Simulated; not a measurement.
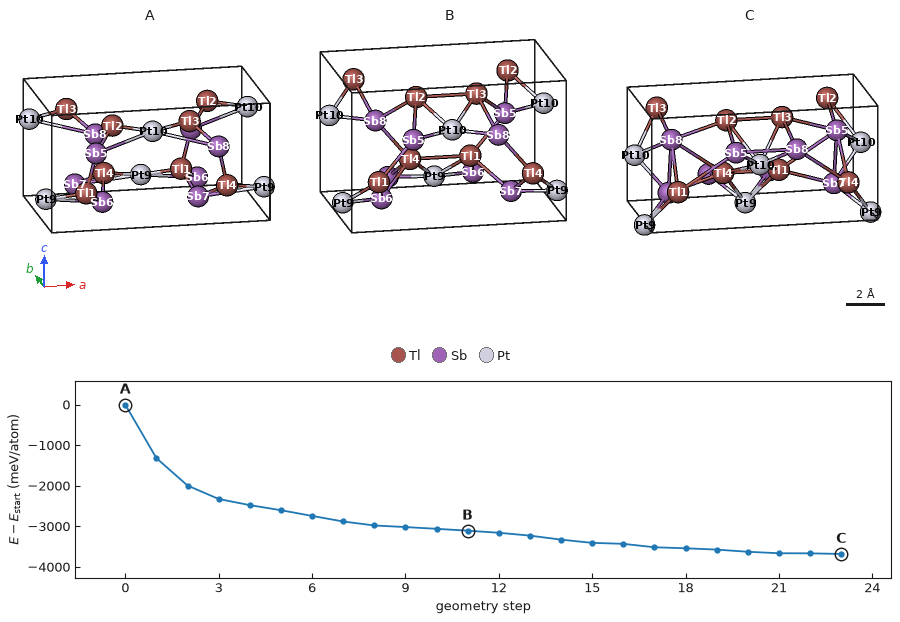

Frames of a relaxation of crystalline Tl$_{2}$Sb$_{2}$Pt (built on the Si2N2O-36 type type), marked on the history of the run. The picture is a ball-and-stick view of the conventional cell (2 times the calculation's cell), seen slightly off an axis. Lengths and directions refer to the drawn axes.

Theory: DFT, PBEsol, plane waves, PAW. Set-up: plane-wave cutoff 420 eV; k-point mesh 4 × 4 × 4; occupations fermi dirac; smearing width 0.03 eV; no spin polarisation; cell and atoms relaxed; force threshold 0.01 eV/Å; at most 120 steps.

### Describe the path.

The run was cut off at its time limit before the relaxation converged, so the last structure is only a point on the way. The largest moves relative to the cell, 2.19 Å, are those of Sb5, Sb6, Sb7 and Sb8. Sb5 goes along [2 −3 1]. Largest moves by element: Sb 2.19 Å, Pt 1.59 Å, Tl 0.92 Å. The volume changes by −13.1 %, with a 11.882 → 12.314 Å (+3.6 %), b 7.357 → 6.349 Å (−13.7 %), c 6.494 → 6.309 Å (−2.8 %). Among the contacts that change: Sb5–Sb8 6.671 → 3.308 Å, Sb5–Pt9 5.995 → 2.695 Å, Tl1–Sb6 5.913 → 3.333 Å, Tl1–Pt10 4.469 → 2.947 Å. New near contacts form, among them: Sb5–Pt9 (6.00 → 2.69 Å), Sb6–Pt10 (6.00 → 2.69 Å), Sb7–Pt10 (6.00 → 2.69 Å), Sb8–Pt9 (6.00 → 2.69 Å). Among the angles between lasting bonds that change: Tl2–Pt10–Tl3 151.5° → 60.7°, Tl1–Sb6–Tl4 123.6° → 88.1°, Sb6–Tl4–Sb7 108.8° → 83.5°. The space group stays Cmc2_1 (No. 36). After 23 geometry steps the energy has fallen by 3680 meV per atom. Largest force component: 5 eV/Å at the start, 0.38 eV/Å at the end. Pressure: 61.98 GPa at the start and 2.58 GPa at the end. From step 0 to 11: Sb atoms move most (0.99 Å), volume +30.4 %, energy −3107 meV per atom. From step 11 to 23: Sb atoms move most (1.35 Å), volume −33.4 %, energy −573 meV per atom.

```csv
step,"E − E(0), meV/atom","largest force component, eV/Å","pressure, GPa","volume, Å³/atom"
0,0.00,4.9547,61.98,28.381
1,-1318.27,2.4688,31.38,32.616
2,-1994.62,1.4004,15.87,36.180
3,-2325.56,1.5569,7.06,38.982
4,-2476.97,1.5547,1.62,40.818
5,-2602.35,1.1310,-2.13,41.235
6,-2742.40,1.0555,-3.84,40.416
7,-2880.45,1.0413,-4.92,39.404
8,-2978.47,0.7111,1.88,36.054
9,-3017.82,0.6954,2.45,36.109
10,-3060.83,0.7193,0.49,37.110
11,-3106.88,0.5241,-0.58,37.006
12,-3157.98,0.4541,-2.22,36.249
13,-3228.56,0.4580,-1.88,34.471
14,-3327.65,0.4188,-2.75,32.348
15,-3406.83,0.5273,-2.49,30.326
16,-3431.07,1.3450,1.35,27.898
17,-3515.86,0.4545,0.50,26.799
18,-3540.21,0.6277,0.14,25.962
19,-3573.26,0.5135,0.31,25.593
20,-3626.68,0.5911,-0.27,25.589
21,-3663.16,0.6070,0.06,25.678
22,-3665.72,0.4330,-3.21,26.689
23,-3680.32,0.3800,2.58,24.663
```

Run time: the PBEsol relaxation behind this (10 atoms in its input) was stopped at its time limit after 5.7 min of wall time on 4 threads of Arm Neoverse V1, with a peak memory of 1.1 GiB. Launch command: `dft run input.yaml --threads 4 --pin off --max-ram 4608MiB --backend cpu --events-out ev --progress --plain --runs-dir out`. The host was shared with other jobs. The program was a development build.
